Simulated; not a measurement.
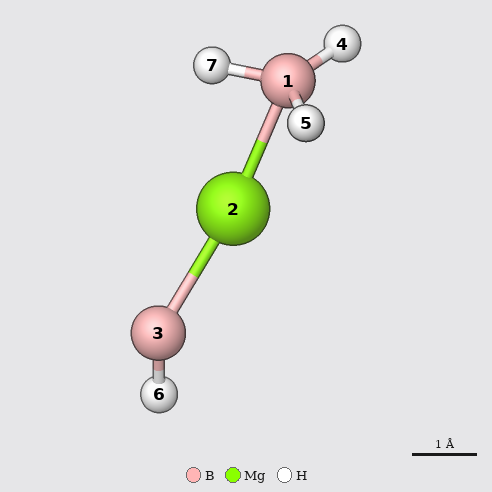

Numbered structure. Computed geometry: PBE-D4/def2-SVP optimisation. No frequency run is at hand to confirm it as a minimum.

Which atoms are bonded, and how long are the bonds?

| bond | length (Å) |
| --- | --- |
| B1–Mg2 | 2.246 |
| B1–H4 | 1.210 |
| B1–H5 | 1.236 |
| B1–H7 | 1.236 |
| Mg2–B3 | 2.288 |
| B3–H6 | 1.233 |

The run behind this (7 atoms in its input) took 11 s of wall time on 2 threads of Arm Neoverse V2. The host was shared with other jobs. The program was a development build.
